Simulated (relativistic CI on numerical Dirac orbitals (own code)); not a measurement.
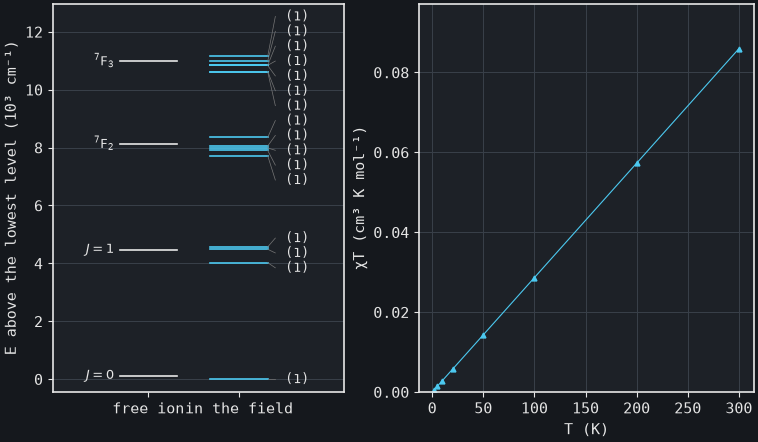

Cm⁴⁺ (5f⁶) in a field of C2v symmetry with B20 = −2,380, B22 = −140, B40 = −2,520, B42 = 600, B44 = −880, B60 = −2,730, B62 = −230, B64 = 720, B66 = 2,320 cm⁻¹ (Wybourne parameters). Labels give the double-group representation and, in brackets, the degeneracy; the lowest 16 of 3002 levels are drawn. The calculation used relativistic CI on Dirac orbitals, KLI exchange-only orbitals, Breit term, model QED, valence Slater integrals scaled by 0.7 (radial Dirac CI code). One open-shell configuration in a parametric field without covalency; powder susceptibility by Van Vleck's formula.

> Describe the ground state and the magnetism.

The free ion's lowest level is J = 0. The ground level is a singlet, with total spin S = 2.18 and J = 0.20 (from expectation values). The next level lies at 4,020 cm⁻¹. The field lowers the ground state by 119 cm⁻¹ against the free ion. χT is close to 0 cm³ K mol⁻¹ at 2 K, 0.0143 at 50 K and 0.0859 at 300 K, an effective moment of 0.83 μB at room temperature.
